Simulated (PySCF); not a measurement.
**Geometry relaxation of SiH5 (charge −1) (part 1 of 3)**

System: SiH5, charge −1, SMILES [H][Si-]([H])([H])([H])[H].
Method: HF/3-21G, RHF, dispersion D4, IEF-PCM solvent water (PySCF 2.14.0).

The atoms were displaced at random from an optimised geometry. Figures and captions count atoms from 1; the log counts them from 0 in places.

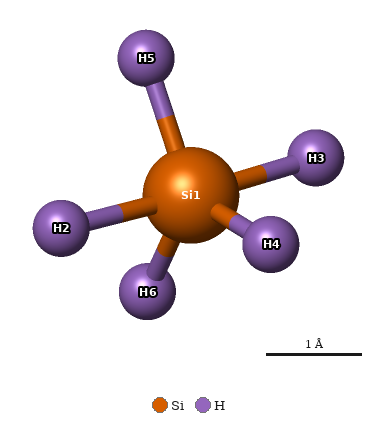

**Figure 1.** The structure as given in the input (ball-and-stick view, seen at a tilt; atoms are numbered from 1 in the order of the input). Bond lengths as drawn: H–Si 1.47 to 1.67 Å.

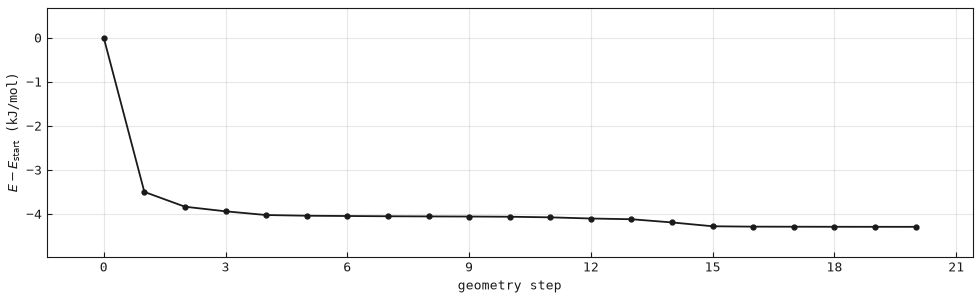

**Figure 2.** Progress of the relaxation, step by step (steps are counted from 0).

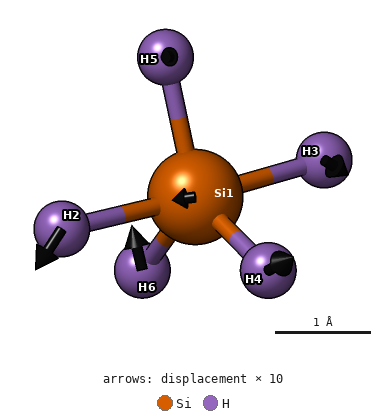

**Figure 3.** The starting structure with the displacements as black arrows, magnified 10 times (ball-and-stick view, seen at a tilt). The two geometries are laid on each other by the best rigid fit. The energy falls by 4.29 kJ/mol in 20 geometry steps. Largest force component: 1.1 eV/Å at the start, 0.0019 eV/Å at the end. H2 moves most after the best rigid fit: 0.053 Å. Largest moves by element: H 0.053 Å, Si 0.026 Å. Among the contacts that change: Si1–H4 1.467 → 1.514 Å, Si1–H3 1.640 → 1.688 Å, Si1–H6 1.550 → 1.514 Å, Si1–H2 1.669 → 1.686 Å. Among the angles that change: H4–Si1–H6 117.0° → 120.1°, H2–Si1–H5 87.3° → 90.0°, H2–Si1–H3 177.8° → 180.0°. (Atoms are counted from 1 in the order of the input.)

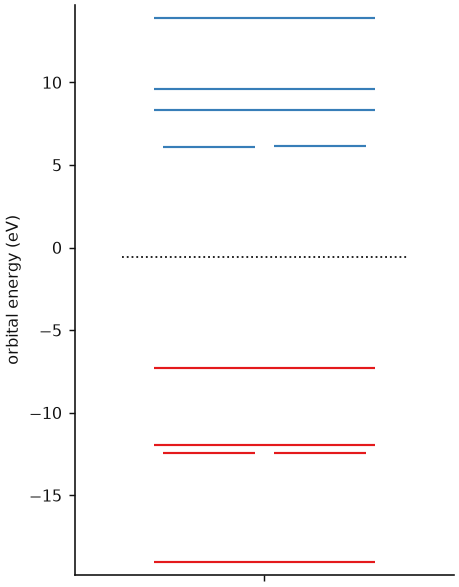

**Figure 4.** Orbital energies near the frontier; the dotted line parts filled from empty levels, and levels within 0.02 eV of each other stand side by side. Highest filled −7.27 eV, lowest empty 6.11 eV, 13.38 eV apart.

These pictures come from the run below.

**Input file (job.py)**
```python
from pyscf import gto, scf, solvent
from pyscf.geomopt.geometric_solver import kernel as optimise

mol = gto.M(
    atom='''
Si       0.003582       0.017750      -0.004336
H       -0.041059       0.023879       1.663934
H       -0.003530       0.050669      -1.644354
H        1.469550       0.002531       0.036202
H       -0.785609       1.314338       0.040739
H       -0.714348      -1.355591      -0.009649
''',
    basis='3-21g',
    verbose=3,
    max_memory=1860,
    spin=0,
    charge=-1,
    cart=True,
)

hf = scf.RHF(mol)
hf = hf.density_fit(auxbasis='cc-pvqz-jkfit')
hf = hf.PCM()
hf.with_solvent.method = 'IEF-PCM'
hf.with_solvent.eps = 78.3553
hf.conv_tol = 1e-07
hf.disp = 'd4'
converged, mol_eq = optimise(hf, maxsteps=50, convergence_set='TURBOMOLE', coordsys='hdlc')
print('converged:', converged)
print(mol_eq.tostring())

hf.reset(mol_eq)
mol = mol_eq
hf.kernel()
e_tot = hf.e_tot
print('E(%s) = %.9f' % ('HF', e_tot))
```

Command:
```bash
OMP_NUM_THREADS=1 python job.py
```

**What the program printed**
```
#|     Arguments passed to driver run_optimizer():      |#
convergence_set           TURBOMOLE
coordsys                  hdlc
customengine              <pyscf.geomopt.geometric_solver.PySCFEngine object>
maxiter                   50
----------------------------------------------------------
Custom engine selected.
Bonds will be generated from interatomic distances less than 1.20 times sum of covalent radii
18 internal coordinates being used (instead of 18 Cartesians)
Internal coordinate system (atoms numbered from 1):
Distance 1-2
Distance 1-3
Distance 1-4
Distance 1-5
Distance 1-6
Angle 3-1-4
Angle 3-1-5
Angle 3-1-6
Angle 4-1-6
Angle 5-1-6
Out-of-Plane 1-2-4-3
Out-of-Plane 1-2-5-3
Out-of-Plane 1-2-6-3
Out-of-Plane 1-4-5-6
Cartesian-X 1
Cartesian-X 2
Cartesian-X 3
Cartesian-X 4
Cartesian-X 5
Cartesian-X 6
Cartesian-Y 1
Cartesian-Y 2
Cartesian-Y 3
Cartesian-Y 4
Cartesian-Y 5
Cartesian-Y 6
Cartesian-Z 1
Cartesian-Z 2
Cartesian-Z 3
Cartesian-Z 4
Cartesian-Z 5
Cartesian-Z 6
<class 'geometric.internal.Distance'> : 5
<class 'geometric.internal.Angle'> : 5
<class 'geometric.internal.OutOfPlane'> : 4
<class 'geometric.internal.CartesianX'> : 6
<class 'geometric.internal.CartesianY'> : 6
<class 'geometric.internal.CartesianZ'> : 6
> ===== Optimization Info: ====
> Job type: Energy minimization
> Maximum number of optimization cycles: 50
> Initial / maximum trust radius (Angstrom): 0.100 / 0.300
> Convergence Criteria:
> Will converge when all 5 criteria are reached:
>  |Delta-E| < 1.00e-06
>  RMS-Grad  < 5.00e-04
>  Max-Grad  < 1.00e-03
>  RMS-Disp  < 5.00e-04
>  Max-Disp  < 1.00e-03
> === End Optimization Info ===

Geometry optimization cycle 1
Cartesian coordinates (Angstrom)
 Atom        New coordinates             dX        dY        dZ
  Si   0.003582   0.017750  -0.004336    0.000000  0.000000  0.000000
   H  -0.041059   0.023879   1.663934    0.000000  0.000000  0.000000
   H  -0.003530   0.050669  -1.644354    0.000000  0.000000  0.000000
   H   1.469550   0.002531   0.036202    0.000000  0.000000  0.000000
   H  -0.785609   1.314338   0.040739    0.000000  0.000000  0.000000
   H  -0.714348  -1.355591  -0.009649    0.000000  0.000000  0.000000

WARN: Mole.unit (angstrom) is changed to Bohr

WARN: PCM is an experimental feature. It is still in testing.
Features and APIs may be changed in the future.

converged SCF energy = -290.286143798587
--------------- PCMDFRHF_Scanner (+PCM) gradients ---------------
         x                y                z
0 Si     0.0206516807     0.0070899088    -0.0033484972
1 H    -0.0006289524     0.0023785628    -0.0046902098
2 H    -0.0004608823     0.0004531406     0.0039338992
3 H    -0.0168586743    -0.0010321543     0.0008460702
4 H     0.0003613150    -0.0016207709     0.0027886239
5 H    -0.0030644867    -0.0072686869     0.0004701137
----------------------------------------------
cycle 1: E = -290.286143799  dE = -290.286  norm(grad) = 0.0298478
Step    0 : Gradient = 1.219e-02/2.209e-02 (rms/max) Energy = -290.2861437986
Hessian Eigenvalues: 4.93003e-02 4.93543e-02 5.00000e-02 ... 1.04804e-01 1.23810e-01 1.39251e-01

Geometry optimization cycle 2
Cartesian coordinates (Angstrom)
 Atom        New coordinates             dX        dY        dZ
  Si  -0.013801   0.015382   0.003384   -0.017383 -0.002368  0.007720
   H  -0.036291   0.000382   1.684889    0.004768 -0.023497  0.020955
   H  -0.005789   0.043586  -1.651324   -0.002259 -0.007083 -0.006970
   H   1.494157   0.011284   0.035311    0.024607  0.008753 -0.000891
   H  -0.792101   1.321732   0.020318   -0.006492  0.007394 -0.020421
   H  -0.717589  -1.338789  -0.010042   -0.003241  0.016802 -0.000393

WARN: PCM is an experimental feature. It is still in testing.
Features and APIs may be changed in the future.

converged SCF energy = -290.287476360514
--------------- PCMDFRHF_Scanner (+PCM) gradients ---------------
         x                y                z
0 Si     0.0027985888     0.0026304992    -0.0017531988
1 H     0.0004543175     0.0001874424    -0.0015263803
2 H    -0.0003152179     0.0002389202     0.0023748049
3 H    -0.0026398009    -0.0009740273     0.0007349907
4 H    -0.0001657570     0.0005225402    -0.0000323475
5 H    -0.0001321306    -0.0026053747     0.0002021311
----------------------------------------------
cycle 2: E = -290.287476361  dE = -0.00133256  norm(grad) = 0.00646515
Step    1 : Displace = 2.227e-02/3.177e-02 (rms/max) Trust = 1.000e-01 (=) Grad = 2.639e-03/4.222e-03 (rms/max) E (change) = -290.2874763605 (-1.333e-03) Quality = 1.178
Hessian Eigenvalues: 4.83074e-02 4.99856e-02 4.99999e-02 ... 1.04215e-01 1.19568e-01 1.38881e-01

Geometry optimization cycle 3
Cartesian coordinates (Angstrom)
 Atom        New coordinates             dX        dY        dZ
  Si  -0.015599   0.011258   0.006956   -0.001798 -0.004124  0.003572
   H  -0.041635  -0.003264   1.694202   -0.005344 -0.003646  0.009313
   H  -0.004843   0.040115  -1.658580    0.000946 -0.003471 -0.007256
   H   1.502040   0.017680   0.029986    0.007882  0.006397 -0.005325
   H  -0.790517   1.318686   0.020999    0.001584 -0.003046  0.000681
   H  -0.720860  -1.330899  -0.011028   -0.003271  0.007890 -0.000986

WARN: PCM is an experimental feature. It is still in testing.
Features and APIs may be changed in the future.

converged SCF energy = -290.287604440562
--------------- PCMDFRHF_Scanner (+PCM) gradients ---------------
         x                y                z
0 Si    -0.0008265788    -0.0001979005    -0.0009333836
1 H    -0.0001373643     0.0002576585    -0.0005224451
2 H    -0.0002684638     0.0002095286     0.0014401685
3 H     0.0006533961    -0.0006165679     0.0000000737
4 H    -0.0001728201     0.0007588848    -0.0000435115
5 H     0.0007518310    -0.0004116035     0.0000590978
----------------------------------------------
cycle 3: E = -290.287604441  dE = -0.00012808  norm(grad) = 0.00250894
Step    2 : Displace = 8.599e-03/1.164e-02 (rms/max) Trust = 1.414e-01 (+) Grad = 1.024e-03/1.480e-03 (rms/max) E (change) = -290.2876044406 (-1.281e-04) Quality = 1.221
Hessian Eigenvalues: 3.73099e-02 4.99772e-02 4.99999e-02 ... 1.04435e-01 1.28336e-01 1.59437e-01

Geometry optimization cycle 4
Cartesian coordinates (Angstrom)
 Atom        New coordinates             dX        dY        dZ
  Si  -0.015715   0.010510   0.008878   -0.000116 -0.000747  0.001922
   H  -0.040860  -0.007662   1.699446    0.000774 -0.004398  0.005244
   H  -0.002040   0.037580  -1.665264    0.002803 -0.002535 -0.006684
   H   1.502761   0.023601   0.029877    0.000721  0.005921 -0.000109
   H  -0.789571   1.315746   0.020826    0.000946 -0.002940 -0.000173
   H  -0.725988  -1.326199  -0.011228   -0.005129  0.004700 -0.000200

WARN: PCM is an experimental feature. It is still in testing.
Features and APIs may be changed in the future.

converged SCF energy = -290.287644198207
--------------- PCMDFRHF_Scanner (+PCM) gradients ---------------
         x                y                z
0 Si    -0.0015841187    -0.0003770420    -0.0005306759
1 H    -0.0001518450     0.0001011470    -0.0000799773
2 H    -0.0001932309     0.0001237144     0.0007303457
3 H     0.0011658848    -0.0004256416    -0.0001070911
4 H    -0.0000290443     0.0005267361    -0.0001066866
5 H     0.0007923542     0.0000510861     0.0000940853
----------------------------------------------
cycle 4: E = -290.287644198  dE = -3.97576e-05  norm(grad) = 0.00245761
Step    3 : Displace = 5.805e-03/7.698e-03 (rms/max) Trust = 2.000e-01 (+) Grad = 1.003e-03/1.713e-03 (rms/max) E (change) = -290.2876441982 (-3.976e-05) Quality = 1.513
Hessian Eigenvalues: 1.89400e-02 4.99061e-02 4.99999e-02 ... 1.04669e-01 1.26787e-01 1.56002e-01

Geometry optimization cycle 5
Cartesian coordinates (Angstrom)
 Atom        New coordinates             dX        dY        dZ
  Si  -0.014394   0.009551   0.011189    0.001322 -0.000959  0.002311
   H  -0.038260  -0.012813   1.704961    0.002600 -0.005151  0.005515
   H   0.003260   0.034505  -1.674046    0.005300 -0.003074 -0.008783
   H   1.501251   0.032256   0.031334   -0.001509  0.008654  0.001457
   H  -0.788405   1.310749   0.021749    0.001166 -0.004997  0.000923
   H  -0.734866  -1.320671  -0.012651   -0.008878  0.005528 -0.001423

WARN: PCM is an experimental feature. It is still in testing.
Features and APIs may be changed in the future.

converged SCF energy = -290.287676291904
--------------- PCMDFRHF_Scanner (+PCM) gradients ---------------
         x                y                z
0 Si    -0.0011304451    -0.0001013507    -0.0001847072
1 H    -0.0000757252     0.0000486555     0.0003090632
2 H    -0.0001045592     0.0000094203    -0.0000553982
3 H     0.0006839009    -0.0001457961    -0.0001015302
4 H     0.0001794795     0.0000748695    -0.0000479276
5 H     0.0004473491     0.0001142015     0.0000804999
----------------------------------------------
cycle 5: E = -290.287676292  dE = -3.20937e-05  norm(grad) = 0.00148292
Step    4 : Displace = 8.115e-03/1.060e-02 (rms/max) Trust = 2.828e-01 (+) Grad = 6.054e-04/1.150e-03 (rms/max) E (change) = -290.2876762919 (-3.209e-05) Quality = 1.240
Hessian Eigenvalues: 1.57178e-02 4.96350e-02 4.99998e-02 ... 1.04985e-01 1.25766e-01 1.40195e-01

Geometry optimization cycle 6
Cartesian coordinates (Angstrom)
 Atom        New coordinates             dX        dY        dZ
  Si  -0.013225   0.009300   0.011989    0.001169 -0.000251  0.000800
   H  -0.036901  -0.014971   1.705451    0.001359 -0.002157  0.000491
   H   0.006097   0.033877  -1.676090    0.002837 -0.000628 -0.002044
   H   1.500122   0.035283   0.032682   -0.001129  0.003027  0.001349
   H  -0.788752   1.308856   0.022282   -0.000347 -0.001893  0.000533
   H  -0.738754  -1.318769  -0.013779   -0.003888  0.001902 -0.001128

WARN: PCM is an experimental feature. It is still in testing.
Features and APIs may be changed in the future.

converged SCF energy = -290.28768233165
--------------- PCMDFRHF_Scanner (+PCM) gradients ---------------
         x                y                z
0 Si    -0.0003355254     0.0000899389    -0.0001140320
1 H    -0.0000162407     0.0000398129     0.0003103277
2 H    -0.0000877232    -0.0000365299    -0.0002018427
3 H     0.0000713694    -0.0000599671    -0.0000504809
4 H     0.0001675888    -0.0000277580    -0.0000149045
5 H     0.0002005311    -0.0000054969     0.0000709325
----------------------------------------------
cycle 6: E = -290.287682332  dE = -6.03975e-06  norm(grad) = 0.000605956
Step    5 : Displace = 2.963e-03/4.333e-03 (rms/max) Trust = 3.000e-01 (+) Grad = 2.474e-04/3.656e-04 (rms/max) E (change) = -290.2876823317 (-6.040e-06) Quality = 1.309
Hessian Eigenvalues: 1.41400e-02 4.69035e-02 4.99998e-02 ... 1.03807e-01 1.27863e-01 1.41600e-01

Geometry optimization cycle 7
Cartesian coordinates (Angstrom)
 Atom        New coordinates             dX        dY        dZ
  Si  -0.012518   0.009104   0.012449    0.000706 -0.000196  0.000460
   H  -0.036357  -0.016367   1.704484    0.000544 -0.001396 -0.000967
   H   0.008248   0.034204  -1.675918    0.002152  0.000327  0.000173
   H   1.499896   0.036575   0.033879   -0.000226  0.001293  0.001197
   H  -0.789668   1.307878   0.022681   -0.000916 -0.000978  0.000399
   H  -0.741015  -1.317818  -0.015039   -0.002260  0.000951 -0.001261

WARN: PCM is an experimental feature. It is still in testing.
Features and APIs may be changed in the future.

converged SCF energy = -290.287684749219
--------------- PCMDFRHF_Scanner (+PCM) gradients ---------------
         x                y                z
0 Si     0.0001223173     0.0001032037    -0.0000791018
1 H     0.0000261647     0.0000488240     0.0002146608
2 H    -0.0000815562    -0.0000535858    -0.0001708003
3 H    -0.0002361726    -0.0000217750    -0.0000181652
4 H     0.0001048142    -0.0000213708    -0.0000023260
5 H     0.0000644325    -0.0000552961     0.0000557325
----------------------------------------------
cycle 7: E = -290.287684749  dE = -2.41757e-06  norm(grad) = 0.000445037
Step    6 : Displace = 1.614e-03/2.511e-03 (rms/max) Trust = 3.000e-01 (=) Grad = 1.817e-04/2.379e-04 (rms/max) E (change) = -290.2876847492 (-2.418e-06) Quality = 1.469
Hessian Eigenvalues: 1.11153e-02 2.95247e-02 4.99998e-02 ... 1.03340e-01 1.26903e-01 1.76570e-01
```

Run time: the PySCF run behind this (6 atoms in its input) took 19 s on one thread of Intel Xeon 6975P-C (Granite Rapids). The host was shared, so the time is rough.
